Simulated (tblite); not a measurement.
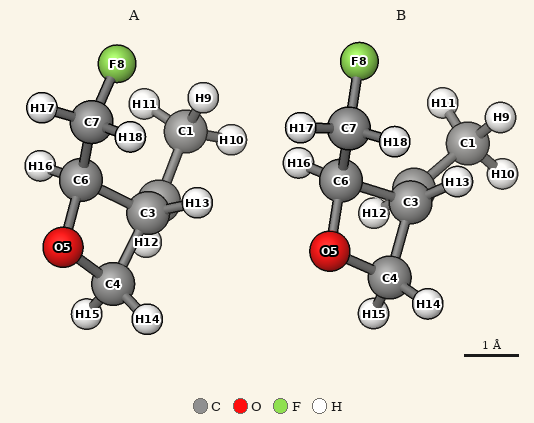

Two geometries of C6H10FO (multiplicity 2), drawn at one scale. One is the start of a relaxation, the other its converged end. A ball-and-stick model, seen from a free direction.

These are results of tblite, GFN2-xTB geometry optimisation, gas phase, not measurements. 

**Which of the two is the end point?**

Structure B is the relaxed one. After 132 geometry steps the energy has fallen by 4.77 kcal/mol. The atom that moves furthest after the best rigid fit is an H atom (0.92 Å). Largest moves by element: H 0.92 Å, F 0.58 Å, C 0.42 Å, O 0.13 Å. Among the contacts that change: C–C 1.499 → 1.458 Å, C–O 1.463 → 1.424 Å, C–C 1.535 → 1.566 Å, C–F 1.356 → 1.371 Å. Bond angles that change, for instance: C–C–C 118.8° → 123.2°, C–C–H 115.1° → 111.2°, C–C–H 117.9° → 114.3°. Groups turn about C–C by about 45°. Cost: 0.61 s on 1 thread of Arm Neoverse V2 (shared host).
